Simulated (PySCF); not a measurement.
## F2: frequency calculation

F2, computed with PBE0/def2-TZVP, RKS, dispersion D4 (PySCF 2.14.0).

The geometry was optimised with PBE0-D4/def2-TZVP symmetrised.

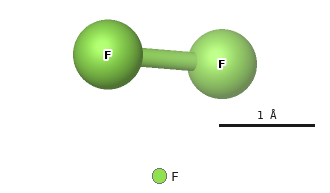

*The input geometry (ball-and-stick view, seen at a tilt).*

Bond lengths as drawn: F–F 1.38 Å.

## Summary

```json
{"quantity": "outcome", "value": "converged"}
{"quantity": "total energy", "value": "−199.408710 hartree"}
{"quantity": "dispersion energy", "value": "−0.000153 hartree"}
{"quantity": "basis functions", "value": "62"}
{"quantity": "HOMO", "value": "−11.59 eV"}
{"quantity": "LUMO", "value": "−3.21 eV"}
{"quantity": "zero-point energy", "value": "0.002507 hartree"}
{"quantity": "dipole moment", "value": "0.00 D"}
{"quantity": "wavenumbers, lowest and highest", "value": "1100 cm⁻¹"}
{"quantity": "hardware", "value": "1 thread of Arm Neoverse V2, 24 GiB of memory available, shared host"}
{"quantity": "wall time", "value": "12 s"}
{"quantity": "peak memory", "value": "0.76 GiB"}
```

## The input (run.py)
```python
from pyscf import gto, dft, symm
from pyscf.hessian import thermo

system = gto.M(
    atom='mol.xyz',
    verbose=3,
    basis='def2-tzvp',
    max_memory=1860,
    charge=0,
)

ks = dft.RKS(system, xc='pbe0')
ks = ks.density_fit(auxbasis='def2-universal-jkfit')
ks.grids.level = 4
ks.max_cycle = 100
ks.conv_tol = 1e-09
ks.disp = 'd4'
ks.kernel()

energy = ks.e_tot
print('E = %.10f Eh' % energy)
hess = ks.Hessian().kernel()
modes = thermo.harmonic_analysis(system, hess)
thermo.dump_normal_mode(system, modes)
symm.geom.TOLERANCE = 1e-3  # for the symmetry number
th = thermo.thermo(ks, modes['freq_au'], 298.15, 101325)
thermo.dump_thermo(system, th)
```

## File mol.xyz
```
2

F      0.000000     0.000000    -0.687820
F      0.000000     0.000000     0.687820
```

Command:
```bash
OMP_NUM_THREADS=1 python run.py
```

## Log
```
converged SCF energy = -199.408709803559
E = -199.4087098036 Eh

WARN: DFTD4 does not support analytical Hessian, using finite difference.

WARN: Mole.unit (angstrom) is changed to Bohr

Mode                                 0
Irrep
Freq [cm^-1]                     1100.4526
Reduced mass [au]                  18.9984
Force const [Dyne/A]               13.5553
Char temp [K]                    1583.3063
Normal mode                   x     y     z
       0   F                 0.00  0.00 -0.16
       1   F                 0.00  0.00  0.16
temperature 298.1500 [K]
pressure 101325.00 [Pa]
Rotational constants [GHz] inf 28.11386 28.11386
Symmetry number 2
Zero-point energy (ZPE) 0.00251 [Eh]   6582.168 [J/mol]
                           tot       elec      trans        rot        vib
Entropy [J/mol/K]       201.805      0.000    154.112     47.433      0.260
Cv [J/mol/K]             21.956      0.000     12.472      8.314      1.170
Cp [J/mol/K]             30.270      0.000     20.786      8.314      1.170
Internal energy [J/mol]                      3718.434   2478.956   6647.520
Internal energy [Eh]   -199.40382  -199.40871
Enthalpy [J/mol]                             6197.391   2478.956   6647.520
Enthalpy [Eh]          -199.40287
Gibbs free energy [J/mol]                  -39750.989 -11663.237   6569.892
Gibbs free energy [Eh] -199.42579
```

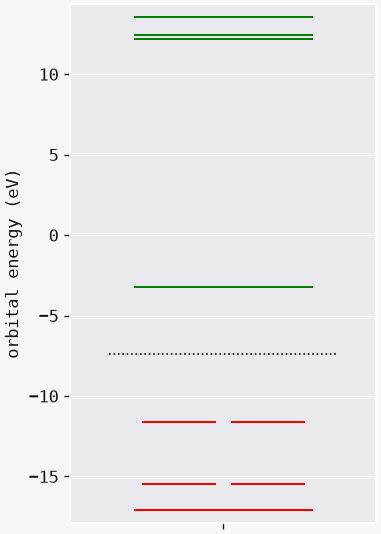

*Orbital energies near the frontier; the dotted line parts filled from empty levels, and levels within 0.02 eV of each other stand side by side.*

Highest filled −11.59 eV, lowest empty −3.21 eV, 8.38 eV apart.
